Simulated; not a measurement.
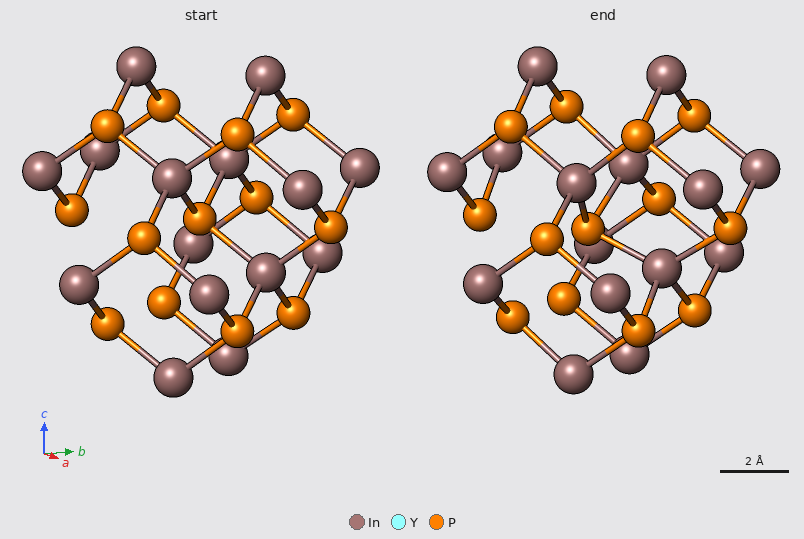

The structure of a defect cell of composition In₃₀YP₃₂ (cell charge +1) before (left) and after (right) a relaxation, at one scale.

Style: ball-and-stick. Shown: the atoms within 5.8 Å of the atom that moves most (axes of the cell of the calculation (origin shifted)), slightly off an axis.

These are results of DFT, PBEsol, PAW, plane waves, not measurements. (plane-wave cutoff 420 eV; k-point mesh 1 × 1 × 1; mesh shifted by (0.25, 0.25, 0.25); collinear spin; atoms relaxed in a fixed cell; force threshold 0.03 eV/Å; at most 80 steps)

What changed between the two?

After 6 accepted moves (8 points after the start) the energy has fallen by 1.245 eV per cell of the calculation. Largest force component: 1.4 eV/Å at the start, 0.023 eV/Å at the end. The line search rejected the trial step at point 5 of the run. 1 step only repeated the SCF at the same geometry. The largest move is that of a P atom, 0.55 Å along [−1 −1 −1]. Largest moves by element: P 0.55 Å, In 0.26 Å, Y 0.08 Å. The lattice vectors keep their values. Near-neighbour distances that change, for instance: In–P 2.489 → 2.582 Å, In–P 2.606 → 2.536 Å, In–P 2.514 → 2.584 Å, In–P 2.504 → 2.573 Å. Among the angles between lasting bonds that change: P–In–P 108.9° → 125.5°, P–In–P 110.1° → 125.3°, P–In–P 111.2° → 125.4°. The program noted that the starting moments weren't kept.

Limits of the set-up: the cell is charged, on a uniform background, and energies carry no finite-size correction.

A run of the calculation behind this (63 atoms in its input, 3 SCF iterations) took 18 s on one NVIDIA GB200 GPU, with 8 threads of Arm Neoverse V2. Command: `dft run in.yaml --threads 8 --pin off --max-ram 118750MiB --runs-dir r --events-out ev --progress --plain --backend cuda --devices 0, --max-vram 170GiB`. The host was shared, and the program was a development build.
